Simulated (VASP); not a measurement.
# H on W(110): binding against coverage, part 9 of 10

Aim: adsorption energy and work function of H on W(110) from low coverage to a full layer.

VASP 6.6.1, plane waves and PAW; the level of theory is named at each step.

So far. Step 18 (The vacuum level, cell 3 x 3, k-mesh 4×4×1): The vacuum level lies 4.87 eV above the Fermi level at the upper face; both faces agree, as the slab has next to no dipole. Step 19 (Relaxing the adsorbate, coverage 1/9, k-mesh 4×4×1): The run ended after 14 ionic steps, 0.190 eV below its first step, once the forces on the free atoms met EDIFFG = -0.03.

**20. The vacuum level with the adsorbate, coverage 1/9, k-mesh 4×4×1**

Level of this step: PBE; plane waves and PAW (W, H) (VASP).

INCAR reads:

```
SYSTEM = HW27
PREC = Normal
ENCUT = 320
EDIFF = 1E-06
NELM = 120
ISMEAR = 1
SIGMA = 0.15
LREAL = Auto
ALGO = Fast
GGA = PE
NBANDS = 104
LASPH = .TRUE.
LORBIT = 11
LWAVE = .FALSE.
LCHARG = .FALSE.
KPAR = 4
NCORE = 2
IDIPOL = 3
LDIPOL = .TRUE.
DIPOL = 0.5 0.5 0.502
LVHAR = .TRUE.
LVACPOTAV = .TRUE.
```

POSCAR reads:

```
HW27
1.0
    9.5161849146      0.0000000000      0.0000000000
    4.7580924573      6.7289588841      0.0000000000
    0.0000000000      0.0000000000     19.4859725894
W H
27 1
Selective dynamics
Direct
    0.0000000000      0.0000000000      0.3848922600  F F F
    0.3333333300      0.0000000000      0.3848922600  F F F
    0.6666666700      0.0000000000      0.3848922600  F F F
    0.0000000000      0.3333333300      0.3848922600  F F F
    0.3333333300      0.3333333300      0.3848922600  F F F
    0.6666666700      0.3333333300      0.3848922600  F F F
    0.0000000000      0.6666666700      0.3848922600  F F F
    0.3333333300      0.6666666700      0.3848922600  F F F
    0.6666666700      0.6666666700      0.3848922600  F F F
    0.8334025435      0.3331057787      0.4963518056  T T T
    0.1668250078      0.3331057787      0.4963518056  T T T
    0.5001061783      0.3331209734      0.4961308810  T T T
    0.8335912950      0.6661507400      0.4962671956  T T T
    0.1665964110      0.6665466371      0.4963061257  T T T
    0.5001902919      0.6665466371      0.4963061257  T T T
    0.8338311566      0.9993570269      0.4960453152  T T T
    0.1667882102      0.9997569197      0.4963208054  T T T
    0.5001451465      0.9993570269      0.4960453152  T T T
    0.9994654846      0.9979362901      0.6087476109  T T T
    0.3359315554      0.9979362901      0.6087476109  T T T
    0.6674948857      0.9983435686      0.6075175344  T T T
    0.9993759161      0.3345814979      0.6081141179  T T T
    0.3342018299      0.3324547191      0.6075615481  T T T
    0.6666767809      0.3324547191      0.6075615481  T T T
    0.0002577568      0.6659826831      0.6075609572  T T T
    0.3354816229      0.6623700841      0.6072100873  T T T
    0.6670929001      0.6659826831      0.6075609572  T T T
    0.1191014230      0.0951304840      0.6634265502  T T T
```

KPOINTS reads:

```
Automatic mesh
0
Gamma
4 4 1
0 0 0
```

The projector-augmented-wave data sets are W and H (PBE family, release 64).

Launch:

```bash
mpirun -np 8 vasp_std
```

The log of the run:

```text
[... set-up lines as in an earlier step ...]
 entering main loop
       N       E                     dE             d eps       ncg     rms          rms(c)
DAV:   1     0.681303452081E+03    0.68130E+03   -0.45642E+04  1456   0.838E+02
DAV:   2    -0.233404535152E+03   -0.91471E+03   -0.87230E+03  2088   0.213E+02
DAV:   3    -0.340248574460E+03   -0.10684E+03   -0.10266E+03  1720   0.746E+01
DAV:   4    -0.349830614780E+03   -0.95820E+01   -0.93515E+01  2440   0.181E+01
[...]
RMM:  31    -0.328757566994E+03   -0.50796E-05   -0.39377E-06  1234   0.327E-03    0.244E-03
RMM:  32    -0.328757568554E+03   -0.15603E-05   -0.56095E-07   948   0.207E-03    0.127E-03
RMM:  33    -0.328757569063E+03   -0.50894E-06   -0.20681E-07   865   0.112E-03
 [... a notice as in an earlier step ...]

   1 F= -.32875757E+03 E0= -.32875753E+03  d E =-.120445E-03
```

Wall time 68 s (8 MPI ranks of Intel Xeon 6975P-C (Granite Rapids), shared host); peak memory 3 GiB; 8.9 min of CPU time.

OUTCAR, selected parts (step 20):

```text
  Total      -41.7149555    -29.1402826     -1.7603320      0.0000000      0.1917473      0.0000000
  in kB      -53.5635722    -37.4172191     -2.2603325      0.0000000      0.2462107      0.0000000
  external PRESSURE =     -31.0803746 kB  Pullay stress =       0.0000000 kB

 POSITION                                       TOTAL-FORCE (eV/Angst)
 -----------------------------------------------------------------------------------
      0.00000      0.00000      7.50000         0.010692     -0.008171     -0.031235
      3.17206      0.00000      7.50000        -0.010692     -0.008171     -0.031235
      6.34412      0.00000      7.50000        -0.000000      0.039309     -0.007582
      1.58603      2.24299      7.50000         0.000000      0.028822      0.036629
      4.75809      2.24299      7.50000        -0.014431     -0.045207      0.000542
      7.93015      2.24299      7.50000         0.014431     -0.045207      0.000542
      3.17206      4.48597      7.50000        -0.031297      0.016347     -0.032442
      6.34412      4.48597      7.50000        -0.000000     -0.041492      0.043722
      9.51618      4.48597      7.50000         0.031297      0.016347     -0.032442
      9.51576      2.24146      9.67190        -0.000815     -0.000522      0.000787
      3.17249      2.24146      9.67190         0.000815     -0.000522      0.000787
      6.34412      2.24156      9.66759        -0.000000     -0.004160      0.004973
     11.10222      4.48250      9.67025         0.000000      0.005832     -0.005880
      4.75685      4.48516      9.67101        -0.003111      0.001087     -0.001079
[...]
-----------------------------------------------------------------------------------
    total drift:                                0.000009     -0.006722     -0.039103

  FREE ENERGIE OF THE ION-ELECTRON SYSTEM (eV)
  ---------------------------------------------------
  free  energy   TOTEN  =      -328.7575690632 eV

  energy  without entropy=     -328.7574486181  energy(sigma->0) =     -328.75752891

[... 2 parts as in an earlier step ...]

[... 1 further part left out ...]
[key lines of the parts left out:]
E-fermi :  -0.4314
```

Zero at the Fermi level. Table of planar average of the electrostatic potential by height:

| height (Å) | planar average of the electrostatic potential (eV) |
| --- | --- |
| 0 | 4.84 |
| 2 | 4.85 |
| 4 | 4.84 |
| 6 | 2.95 |
| 8 | -8.49 |
| 10 | -10.8 |
| 12 | -11.5 |
| 14 | 4.44 |
| 16 | 4.82 |
| 18 | 4.82 |

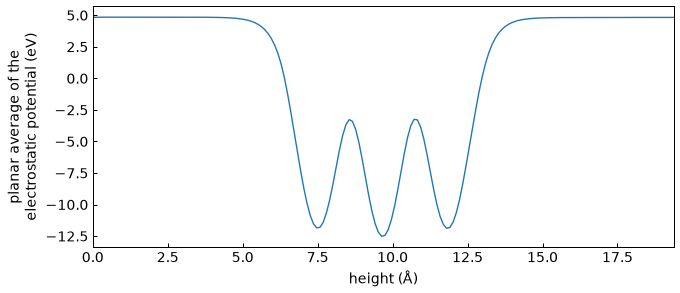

Planar average of the electrostatic potential against height.

At the end the adsorbate's closest contact with the slab is H-W at 1.94 Å, 1.61 Å to the side of the slab's atom, and its lowest atom lies 1.07 Å above the highest atom of the slab.

The vacuum level lies 4.82 eV above the Fermi level at the upper face; both faces agree, as the slab has next to no dipole.

The program found no field-free point at its default tolerance, but its printed level agrees with the flat part of the planar average.

**21. Relaxing the adsorbate, coverage 2/9, k-mesh 4×4×1**

System of this step: H2W27 (W(110)). The cell holds 29 atoms: 27 W and 2 H. Cell: a = 9.516 Å, b = 8.241 Å, c = 19.486 Å, α = 90.0°, β = 90.0°, γ = 54.7°. It derives from W. 2 H over hollow sites of a 3 x 3 cell of W(110). Vacuum lies along c.

INCAR reads:

```
SYSTEM = H2W27
PREC = Normal
ENCUT = 320
EDIFF = 1E-05
NELM = 120
ISMEAR = 1
SIGMA = 0.15
LREAL = Auto
ALGO = Fast
GGA = PE
NBANDS = 104
LASPH = .TRUE.
LORBIT = 11
LWAVE = .FALSE.
LCHARG = .FALSE.
KPAR = 4
NCORE = 2
IBRION = 2
NSW = 45
ISIF = 2
EDIFFG = -0.03
POTIM = 0.4
MAXMIX = 40
IDIPOL = 3
LDIPOL = .TRUE.
DIPOL = 0.5 0.5 0.507
```

POSCAR reads:

```
H2W27
1.0
    9.5161849146      0.0000000000      0.0000000000
    4.7580924573      6.7289588841      0.0000000000
    0.0000000000      0.0000000000     19.4859725894
W H
27 2
Selective dynamics
Direct
    0.0000000000      0.0000000000      0.3848922600  F F F
    0.3333333300      0.0000000000      0.3848922600  F F F
    0.6666666700      0.0000000000      0.3848922600  F F F
    0.0000000000      0.3333333300      0.3848922600  F F F
    0.3333333300      0.3333333300      0.3848922600  F F F
    0.6666666700      0.3333333300      0.3848922600  F F F
    0.0000000000      0.6666666700      0.3848922600  F F F
    0.3333333300      0.6666666700      0.3848922600  F F F
    0.6666666700      0.6666666700      0.3848922600  F F F
    0.8333333300      0.3333333300      0.4961985800  T T T
    0.1666666700      0.3333333300      0.4961985800  T T T
    0.5000000000      0.3333333300      0.4961985800  T T T
    0.8333333300      0.6666666700      0.4961985800  T T T
    0.1666666700      0.6666666700      0.4961985800  T T T
    0.5000000000      0.6666666700      0.4961985800  T T T
    0.8333333300      0.0000000000      0.4961985800  T T T
    0.1666666700      0.0000000000      0.4961985800  T T T
    0.5000000000      0.0000000000      0.4961985800  T T T
    0.0000000000      0.0000000000      0.6073994000  T T T
    0.3333333300      0.0000000000      0.6073994000  T T T
    0.6666666700      0.0000000000      0.6073994000  T T T
    0.0000000000      0.3333333300      0.6073994000  T T T
    0.3333333300      0.3333333300      0.6073994000  T T T
    0.6666666700      0.3333333300      0.6073994000  T T T
    0.0000000000      0.6666666700      0.6073994000  T T T
    0.3333333300      0.6666666700      0.6073994000  T T T
    0.6666666700      0.6666666700      0.6073994000  T T T
    0.1250000000      0.0833333300      0.6484545700  T T T
    0.4583333300      0.4166666700      0.6484545700  T T T
```

KPOINTS is that of step 20.

Launch:

```bash
mpirun -np 8 vasp_std
```

The log of the run:

```text
[banner, memory and clock lines left out]
running    8 mpi-ranks, on    1 nodes
[...]
LDA part: xc-table for (Slater+PW92), standard interpolation
 POSCAR, INCAR and KPOINTS ok, starting setup
[...]
entering main loop
       N       E                     dE             d eps       ncg     rms          rms(c)
DAV:   1     0.689419789457E+03    0.68942E+03   -0.46504E+04  1456   0.847E+02
DAV:   2    -0.235769365136E+03   -0.92519E+03   -0.88417E+03  2064   0.216E+02
DAV:   3    -0.345145484326E+03   -0.10938E+03   -0.10523E+03  1760   0.753E+01
DAV:   4    -0.354017851694E+03   -0.88724E+01   -0.86647E+01  2472   0.180E+01
[...]
RMM:  49    -0.332539611812E+03   -0.23477E-04   -0.92666E-06   861   0.788E-03    0.790E-03
RMM:  50    -0.332539621871E+03   -0.10059E-04   -0.42730E-06   848   0.474E-03    0.341E-03
RMM:  51    -0.332539631019E+03   -0.91483E-05   -0.30038E-06   822   0.364E-03
   1 F= -.33253963E+03 E0= -.33255168E+03  d E =-.332540E+03
[... from here on, the cycles between the ionic steps are left out ...]
   2 F= -.33272180E+03 E0= -.33273291E+03  d E =-.182172E+00
   3 F= -.33274394E+03 E0= -.33275435E+03  d E =-.204308E+00
   4 F= -.33279573E+03 E0= -.33280605E+03  d E =-.517861E-01
   5 F= -.33284660E+03 E0= -.33285666E+03  d E =-.102664E+00
   6 F= -.33288706E+03 E0= -.33289669E+03  d E =-.404538E-01
   7 F= -.33289434E+03 E0= -.33290364E+03  d E =-.477342E-01
   8 F= -.33290999E+03 E0= -.33291914E+03  d E =-.156532E-01
   9 F= -.33291276E+03 E0= -.33292175E+03  d E =-.184203E-01
  10 F= -.33291695E+03 E0= -.33292631E+03  d E =-.418914E-02
  11 F= -.33291706E+03 E0= -.33292652E+03  d E =-.430674E-02
  12 F= -.33291810E+03 E0= -.33292780E+03  d E =-.103551E-02
  13 F= -.33291813E+03 E0= -.33292783E+03  d E =-.106172E-02
  14 F= -.33291838E+03 E0= -.33292804E+03  d E =-.255356E-03
 trial-energy change:   -0.000255  1 .order   -0.000281   -0.000488   -0.000074
 step:   2.2612(harm=  2.2612)  dis= 0.00270  next Energy=  -332.918414 (dE=-0.288E-03)
 reached required accuracy - stopping structural energy minimisation
```

The job ended after 5.6 min (8 MPI ranks; peak memory 3.3 GiB).

OUTCAR, selected parts (step 21):

```text
  Total      -42.0628147    -28.7356478     -1.9907465      0.0000000      0.3220263      0.0000000
  in kB      -54.0102365    -36.8976528     -2.5561934      0.0000000      0.4134938      0.0000000
  external PRESSURE =     -31.1546943 kB  Pullay stress =       0.0000000 kB

 POSITION                                       TOTAL-FORCE (eV/Angst)
 -----------------------------------------------------------------------------------
      0.00000      0.00000      7.50000         0.050958      0.004322     -0.074002
      3.17206      0.00000      7.50000        -0.050958      0.004322     -0.074002
      6.34412      0.00000      7.50000         0.000000     -0.004050      0.057424
      1.58603      2.24299      7.50000         0.000000      0.069155      0.063194
      4.75809      2.24299      7.50000         0.000490     -0.068096     -0.011901
      7.93015      2.24299      7.50000        -0.000490     -0.068096     -0.011901
      3.17206      4.48597      7.50000        -0.020872     -0.011171     -0.029020
      6.34412      4.48597      7.50000         0.000000     -0.000673      0.086555
      9.51618      4.48597      7.50000         0.020872     -0.011171     -0.029020
      9.51340      2.23744      9.66987         0.000948      0.006831     -0.001701
      3.17485      2.23744      9.66987        -0.000948      0.006831     -0.001701
      6.34412      2.23931      9.66912         0.000000      0.005824      0.003941
     11.10222      4.47991      9.66949         0.000000      0.003967      0.006901
      4.75629      4.48406      9.67279        -0.006186      0.008722     -0.007916
[...]
-----------------------------------------------------------------------------------
    total drift:                                0.000024     -0.017902     -0.038350

  FREE ENERGIE OF THE ION-ELECTRON SYSTEM (eV)
  ---------------------------------------------------
  free  energy   TOTEN  =      -332.9183818071 eV

  energy  without entropy=     -332.9473610391  energy(sigma->0) =     -332.92804155

[... 3 parts as in an earlier step ...]

[... 1 further part left out ...]
[key lines of the parts left out:]
E-fermi :  -0.3828
```

The run ended after 14 ionic steps, 0.379 eV below its first step, once the forces on the free atoms met EDIFFG = -0.03.

**22. The vacuum level with the adsorbate, coverage 2/9, k-mesh 4×4×1**

INCAR reads:

```
SYSTEM = H2W27
PREC = Normal
ENCUT = 320
EDIFF = 1E-06
NELM = 120
ISMEAR = 1
SIGMA = 0.15
LREAL = Auto
ALGO = Fast
GGA = PE
NBANDS = 104
LASPH = .TRUE.
LORBIT = 11
LWAVE = .FALSE.
LCHARG = .FALSE.
KPAR = 4
NCORE = 2
IDIPOL = 3
LDIPOL = .TRUE.
DIPOL = 0.5 0.5 0.508
LVHAR = .TRUE.
LVACPOTAV = .TRUE.
```

POSCAR reads:

```
H2W27
1.0
    9.5161849146      0.0000000000      0.0000000000
    4.7580924573      6.7289588841      0.0000000000
    0.0000000000      0.0000000000     19.4859725894
W H
27 2
Selective dynamics
Direct
    0.0000000000      0.0000000000      0.3848922600  F F F
    0.3333333300      0.0000000000      0.3848922600  F F F
    0.6666666700      0.0000000000      0.3848922600  F F F
    0.0000000000      0.3333333300      0.3848922600  F F F
    0.3333333300      0.3333333300      0.3848922600  F F F
    0.6666666700      0.3333333300      0.3848922600  F F F
    0.0000000000      0.6666666700      0.3848922600  F F F
    0.3333333300      0.6666666700      0.3848922600  F F F
    0.6666666700      0.6666666700      0.3848922600  F F F
    0.8334524839      0.3325089588      0.4962479167  T T T
    0.1673718873      0.3325089588      0.4962479167  T T T
    0.5002729150      0.3327875000      0.4962090607  T T T
    0.8337841673      0.6657649955      0.4962283836  T T T
    0.1666193104      0.6663831433      0.4963976188  T T T
    0.5003308863      0.6663831433      0.4963976188  T T T
    0.8340003042      0.9993184194      0.4962428765  T T T
    0.1669822606      0.9993688187      0.4963885469  T T T
    0.5000146064      0.9993184194      0.4962428765  T T T
    0.0002760334      0.9970236809      0.6088659860  T T T
    0.3360336157      0.9970236809      0.6088659860  T T T
    0.6695573272      0.9942186857      0.6073566355  T T T
    0.0000059874      0.3333213551      0.6080985723  T T T
    0.3335685253      0.3304961329      0.6087440516  T T T
    0.6692686718      0.3304961329      0.6087440516  T T T
    0.0003947077      0.6651382824      0.6076917101  T T T
    0.3345921668      0.6641489965      0.6078468043  T T T
    0.6678003498      0.6651382824      0.6076917101  T T T
    0.1185720605      0.0961892090      0.6637948908  T T T
    0.4528993462      0.4275346375      0.6635470017  T T T
```

KPOINTS is that of step 21.

Launch:

```bash
mpirun -np 8 vasp_std
```

The log of the run:

```text
[... set-up lines as in an earlier step ...]
 entering main loop
       N       E                     dE             d eps       ncg     rms          rms(c)
DAV:   1     0.683521919298E+03    0.68352E+03   -0.46452E+04  1456   0.847E+02
DAV:   2    -0.236955364919E+03   -0.92048E+03   -0.88016E+03  2072   0.215E+02
DAV:   3    -0.345123878875E+03   -0.10817E+03   -0.10407E+03  1752   0.748E+01
DAV:   4    -0.354230220193E+03   -0.91063E+01   -0.88972E+01  2496   0.181E+01
[...]
RMM:  36    -0.332918395726E+03   -0.96249E-05   -0.45631E-05  2559   0.954E-03    0.817E-03
RMM:  37    -0.332918401264E+03   -0.55387E-05   -0.50653E-06  1408   0.434E-03    0.108E-02
RMM:  38    -0.332918402198E+03   -0.93385E-06   -0.13405E-06   933   0.277E-03
 [... a notice as in an earlier step ...]

   1 F= -.33291840E+03 E0= -.33292806E+03  d E =0.289687E-01
```

Run time: 83 s. Hardware: 8 MPI ranks; peak memory 3 GiB; 11 min of CPU time.

OUTCAR, selected parts (step 22):

```text
  Total      -42.0649115    -28.7476293     -2.0072163      0.0000000      0.3222608      0.0000000
  in kB      -54.0129289    -36.9130375     -2.5773413      0.0000000      0.4137950      0.0000000
  external PRESSURE =     -31.1677692 kB  Pullay stress =       0.0000000 kB

 POSITION                                       TOTAL-FORCE (eV/Angst)
 -----------------------------------------------------------------------------------
      0.00000      0.00000      7.50000         0.051251      0.004255     -0.075068
      3.17206      0.00000      7.50000        -0.051251      0.004255     -0.075068
      6.34412      0.00000      7.50000        -0.000000     -0.003918      0.055724
      1.58603      2.24299      7.50000         0.000000      0.069059      0.061425
      4.75809      2.24299      7.50000         0.000873     -0.068155     -0.012839
      7.93015      2.24299      7.50000        -0.000873     -0.068155     -0.012839
      3.17206      4.48597      7.50000        -0.020919     -0.011365     -0.030129
      6.34412      4.48597      7.50000        -0.000000     -0.000917      0.085587
      9.51618      4.48597      7.50000         0.020919     -0.011365     -0.030129
      9.51340      2.23744      9.66987         0.000662      0.006809      0.000093
      3.17485      2.23744      9.66987        -0.000662      0.006809      0.000093
      6.34412      2.23931      9.66912        -0.000000      0.005335      0.002660
     11.10222      4.47991      9.66949        -0.000000      0.004241      0.007475
      4.75629      4.48406      9.67279        -0.005210      0.008416     -0.007435
[...]
-----------------------------------------------------------------------------------
    total drift:                                0.000024     -0.017411     -0.028719

  FREE ENERGIE OF THE ION-ELECTRON SYSTEM (eV)
  ---------------------------------------------------
  free  energy   TOTEN  =      -332.9184021982 eV

  energy  without entropy=     -332.9473708494  energy(sigma->0) =     -332.92805842

[... 2 parts as in an earlier step ...]

[... 1 further part left out ...]
[key lines of the parts left out:]
E-fermi :  -0.3818
```

Zero at the Fermi level. The planar average of the electrostatic potential by height:

| height (Å) | planar average of the electrostatic potential (eV) |
| --- | --- |
| 0 | 4.78 |
| 2 | 4.82 |
| 4 | 4.81 |
| 6 | 2.91 |
| 8 | -8.50 |
| 10 | -10.8 |
| 12 | -11.6 |
| 14 | 4.37 |
| 16 | 4.77 |
| 18 | 4.77 |

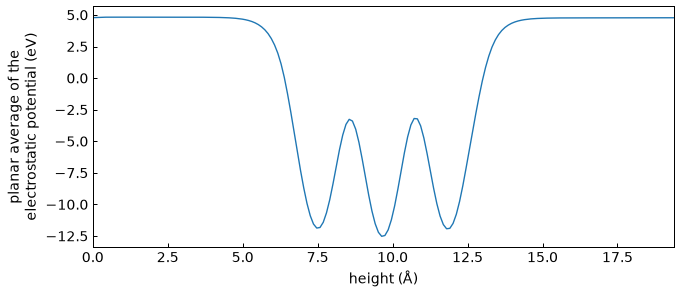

Planar average of the electrostatic potential against height.

At the end the adsorbate's closest contact with the slab is H-W at 1.93 Å, 1.59 Å to the side of the slab's atom, and its lowest atom lies 1.07 Å above the highest atom of the slab.

The vacuum level lies 4.77 eV above the Fermi level at the upper face; the two faces differ by 0.06 eV, the step that the slab's dipole of -0.020 e·Å makes.

The program found no field-free point at its default tolerance, but its printed level agrees with the flat part of the planar average.

(Part 9 of 10 ends here.)

[Lines on the potential files, build, host, timing and source positions are cut from VASP's logs without a mark.]

[Logs are printed without paths, hosts, clocks, repeated set-up lines and the standing remarks that a program may print on its own settings, such as how far it seeks lower states.]

[Hosts, paths, dates, database ids (printed as entryN), source tags and the programs' standing remarks are cut or masked in the printed files.]

[Runs that stopped without an error message from VASP are left out.]

[In band tables of VASP the shares of atoms and orbitals are scaled to a sum of 1 inside the atoms' spheres.]
